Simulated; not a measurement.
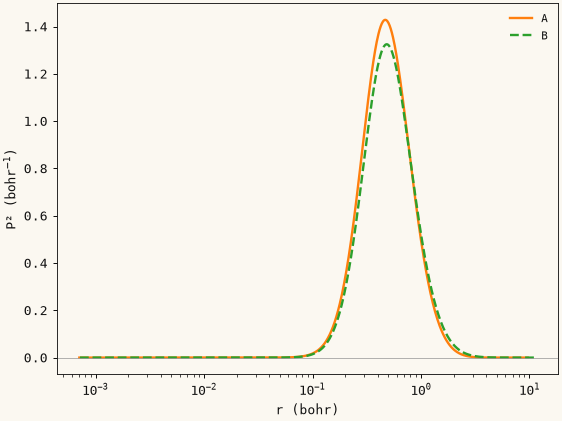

Two nuclei with the same 69 electrons, [Xe] 4f14 6s1 (high spin), were computed: Lu²⁺; Yb⁺. All numbers are computed, not measured: scalar-relativistic Kohn-Sham, PBE, spin-polarised, spherical densities, finite nucleus (the in-house radial solver).

The plot shows P² of the 4f down orbital in both runs (large components where relativistic).

Question: Assign A and B.

Answer: A is Lu²⁺ (⟨r⟩ = 0.718 bohr, eigenvalue −26.8 eV); B is Yb⁺ (⟨r⟩ = 0.783 bohr, eigenvalue −9.70 eV). The larger nuclear charge pulls the orbital in.

Of two timed runs behind this, the shorter took 16 s of wall time and the longer 22 s, on one thread (processor not recorded).
